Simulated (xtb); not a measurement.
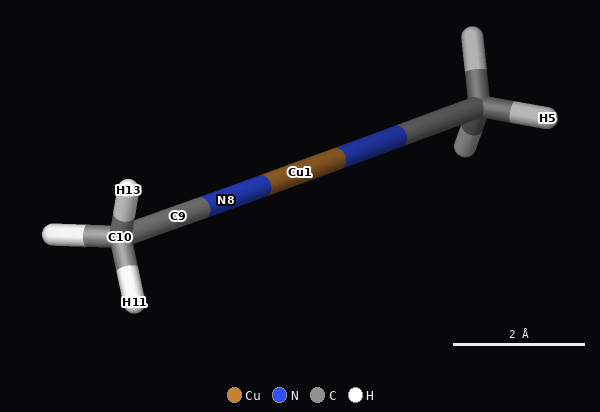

**Figure 1.** The structure (stick view, seen at a tilt; atoms are numbered from 1 in the order of the input). Sticks mark near contacts. Bond lengths as drawn: Cu–N 1.82 Å, C–C 1.41 Å, C–H 1.09 Å and C–N 1.15 Å.

# Frequency calculation of C₄H₆CuN₂ (charge +1) (part 1 of 2)

- system: C₄H₆CuN₂, charge +1, SMILES CC#[N]->[Cu+]<-[N]#CC
- method: GFN2-xTB (xtb 6.7.1)

The geometry was optimised with GFN2-xTB.

## Input file (mol.xyz)
```
13
[Cu(NCMe)2]+
Cu    -0.00141800    -0.00881100    -0.00012700
N     -0.00355200    -0.00919000     1.82398600
C     -0.00539300    -0.00529200     2.97352200
C     -0.00758100    -0.00204500     4.38332000
H     -1.03494900    -0.02285600     4.75071000
H      0.48643300     0.89878900     4.75119500
H      0.52395400    -0.87961100     4.75514500
N      0.00074200    -0.00817900    -1.82400500
C      0.00495200    -0.00011900    -2.97351500
C      0.00850500     0.00779200    -4.38328500
H     -0.61636900    -0.80445200    -4.75839100
H      1.02752900    -0.12496500    -4.75050200
H     -0.38285400     0.95893900    -4.74806200
```

## File detailed.inp
```
$chrg 1
$spin 0
$hess
   sccacc=10
$end
```

Machine: 1 thread of Intel Xeon @ 2.70GHz, 189 GiB of memory available, shared host.

Command:
```bash
xtb mol.xyz --hess --input detailed.inp > mol.out
```

## The program's output
```
* xtb version 6.7.1
   ID    Z sym.   atoms
    1   29 Cu     1
    2    7 N      2, 8
    3    6 C      3, 4, 9, 10
    4    1 H      5-7, 11-13

           -------------------------------------------------
          |                Calculation Setup                |
           -------------------------------------------------

          program call               : xtb mol.xyz --hess --input detailed.inp
          coordinate file            : mol.xyz
          omp threads                :                     1

           -------------------------------------------------
          |                 G F N 2 - x T B                 |
           -------------------------------------------------

      * Hamiltonian:
        H0-scaling (s, p, d)           1.850000    2.230000    2.230000
        zeta-weighting                 0.500000
      * Dispersion:
        s8                             2.700000
        a1                             0.520000
        a2                             5.000000
        s9                             5.000000
      * Repulsion:
        kExp                           1.500000    1.000000
        rExp                           1.000000
      * Coulomb:
        alpha                          2.000000
        third order                    shell-resolved
        anisotropic                    true
        a3                             3.000000
        a5                             4.000000
        cn-shift                       1.200000
        cn-exp                         4.000000
        max-rad                        5.000000

          ...................................................
          :                      SETUP                      :
          :.................................................:
          :  # basis functions                  40          :
          :  # atomic orbitals                  39          :
          :  # shells                           21          :
          :  # electrons                        42          :
          :  max. iterations                   250          :
          :  Hamiltonian                  GFN2-xTB          :
          :  restarted?                      false          :
          :  GBSA solvation                  false          :
          :  PC potential                    false          :
          :  electronic temp.          300.0000000     K    :
          :  accuracy                    1.0000000          :
          :  -> integral cutoff          0.2500000E+02      :
          :  -> integral neglect         0.1000000E-07      :
          :  -> SCF convergence          0.1000000E-05 Eh   :
          :  -> wf. convergence          0.1000000E-03 e    :
          :  Broyden damping             0.4000000          :
          :  net charge                          1          :
          :  unpaired electrons                  0          :
          ...................................................

 iter      E             dE          RMSdq      gap      omega  full diag
   1    -21.2647084 -0.212647E+02  0.796E+00    6.18       0.0  T
   2    -21.3042979 -0.395894E-01  0.442E+00    4.43       1.0  T
   3    -21.2727913  0.315066E-01  0.189E+00    2.48       1.0  T
   4    -21.3093094 -0.365181E-01  0.916E-01    3.02       1.0  T
   5    -21.3147404 -0.543101E-02  0.312E-01    2.96       1.0  T
   6    -21.3150158 -0.275373E-03  0.183E-01    2.96       1.0  T
   7    -21.3150461 -0.303287E-04  0.391E-02    2.94       1.0  T
   8    -21.3150477 -0.163846E-05  0.186E-02    2.96       1.5  T
   9    -21.3150492 -0.145304E-05  0.295E-03    2.95       9.4  T
  10    -21.3150492 -0.505654E-07  0.128E-03    2.95      21.7  T
  11    -21.3150492 -0.986887E-08  0.707E-04    2.95      39.2  T
  12    -21.3150492 -0.394953E-08  0.207E-04    2.95     133.9  T

   *** convergence criteria satisfied after 12 iterations ***

         #    Occupation            Energy/Eh            Energy/eV
      -------------------------------------------------------------
         1        2.0000           -0.8363308             -22.7577
       ...           ...                  ...                  ...
        15        2.0000           -0.6274240             -17.0731
        16        2.0000           -0.6274226             -17.0730
        17        2.0000           -0.5207141             -14.1694
        18        2.0000           -0.5207140             -14.1693
        19        2.0000           -0.5075201             -13.8103
        20        2.0000           -0.5075201             -13.8103
        21        2.0000           -0.5042834             -13.7222 (HOMO)
        22                         -0.3959363             -10.7740 (LUMO)
        23                         -0.3959337             -10.7739
        24                         -0.3779832             -10.2854
        25                         -0.3779798             -10.2854
        26                         -0.1467502              -3.9933
       ...                                ...                  ...
        39                          1.0966815              29.8422
      -------------------------------------------------------------
                  HL-Gap            0.1083471 Eh            2.9483 eV
             Fermi-level           -0.4501098 Eh          -12.2481 eV

 SCC (total)                   0 d,  0 h,  0 min,  0.014 sec
 SCC setup                      ...        0 min,  0.000 sec (  1.156%)
 Dispersion                     ...        0 min,  0.000 sec (  0.725%)
 classical contributions        ...        0 min,  0.000 sec (  0.205%)
 integral evaluation            ...        0 min,  0.002 sec ( 14.408%)
 iterations                     ...        0 min,  0.007 sec ( 53.185%)
 molecular gradient             ...        0 min,  0.004 sec ( 28.999%)
 printout                       ...        0 min,  0.000 sec (  1.247%)

         :::::::::::::::::::::::::::::::::::::::::::::::::::::
         ::                     SUMMARY                     ::
         :::::::::::::::::::::::::::::::::::::::::::::::::::::
         :: total energy             -20.950557536083 Eh    ::
         :: gradient norm              0.000167298146 Eh/a0 ::
         :: HOMO-LUMO gap              2.948274458762 eV    ::
         ::.................................................::
         :: SCC energy               -21.315130734638 Eh    ::
         :: -> isotropic ES            0.088971592823 Eh    ::
         :: -> anisotropic ES         -0.016614323183 Eh    ::
         :: -> anisotropic XC          0.029763236086 Eh    ::
         :: -> dispersion             -0.005761440531 Eh    ::
         :: repulsion energy           0.364573198555 Eh    ::
         :: add. restraining           0.000000000000 Eh    ::
         :: total charge               1.000000000000 e     ::
         :::::::::::::::::::::::::::::::::::::::::::::::::::::

           -------------------------------------------------
          |                Numerical Hessian                |
           -------------------------------------------------
step length          :   0.00500
SCC accuracy         :  10.00000
Hessian scale factor :   1.00000
frozen atoms in %    :   0.00000    0
RMS gradient         :   0.00016
estimated CPU  time      0.01 min

writing file <hessian>.

 projected vibrational frequencies (cm⁻¹)
eigval :       -0.00    -0.00    -0.00    -0.00     0.00     0.00
eigval :       13.13    28.04    28.17    63.83    64.35   122.44
eigval :      122.50   219.95   352.85   353.02   353.75   354.20
eigval :      380.23   968.56   968.62   969.04   969.10  1042.70
eigval :     1046.44  1350.28  1351.73  1361.05  1361.12  1361.58
eigval :     1361.74  2377.57  2382.47  2999.35  2999.44  2999.99
eigval :     3000.07  3002.20  3002.43
           -------------------------------------------------
          |                Property Printout                |
           -------------------------------------------------

    * Orbital Energies and Occupations

         #    Occupation            Energy/Eh            Energy/eV
      -------------------------------------------------------------
         1        2.0000           -0.8363315             -22.7577
       ...           ...                  ...                  ...
         9        2.0000           -0.6904766             -18.7888
        10        2.0000           -0.6904763             -18.7888
        11        2.0000           -0.6614152             -17.9980
        12        2.0000           -0.6400337             -17.4162
        13        2.0000           -0.6275675             -17.0770
        14        2.0000           -0.6275661             -17.0769
        15        2.0000           -0.6274243             -17.0731
        16        2.0000           -0.6274229             -17.0730
        17        2.0000           -0.5207122             -14.1693
        18        2.0000           -0.5207120             -14.1693
        19        2.0000           -0.5075183             -13.8103
        20        2.0000           -0.5075183             -13.8103
        21        2.0000           -0.5042816             -13.7222 (HOMO)
        22                         -0.3959369             -10.7740 (LUMO)
        23                         -0.3959343             -10.7739
        24                         -0.3779838             -10.2855
        25                         -0.3779803             -10.2854
        26                         -0.1467511              -3.9933
        27                         -0.1467475              -3.9932
        28                         -0.1207745              -3.2864
        29                         -0.0363323              -0.9887
        30                          0.0112052               0.3049
        31                          0.0187320               0.5097
        32                          0.0750342               2.0418
       ...                                ...                  ...
        39                          1.0966808              29.8422
      -------------------------------------------------------------
                  HL-Gap            0.1083447 Eh            2.9482 eV
             Fermi-level           -0.4501093 Eh          -12.2481 eV

     #   Z          covCN         q      C6AA      α(0)
     1  29 Cu       1.624     0.247   145.395    27.457
     2   7 N        1.721    -0.087    23.605     7.187
     3   6 C        1.893     0.166    27.117     8.410
     4   6 C        3.753    -0.124    22.936     6.829
     5   1 H        0.924     0.141     1.458     1.888
     6   1 H        0.924     0.140     1.458     1.888
     7   1 H        0.924     0.141     1.457     1.888
     8   7 N        1.721    -0.087    23.605     7.187
     9   6 C        1.893     0.166    27.117     8.410
    10   6 C        3.753    -0.124    22.936     6.829
    11   1 H        0.924     0.141     1.457     1.888
    12   1 H        0.924     0.140     1.458     1.888
    13   1 H        0.924     0.140     1.458     1.888

 Mol. C6AA /au·bohr⁶  :       2348.426889
 Mol. C8AA /au·bohr⁸  :      80368.245059
 Mol. α(0) /au        :         83.637138

Wiberg/Mayer (AO) data.
largest (>0.10) Wiberg bond orders for each atom

 ---------------------------------------------------------------------------
     #   Z sym  total        # sym  WBO       # sym  WBO       # sym  WBO
```
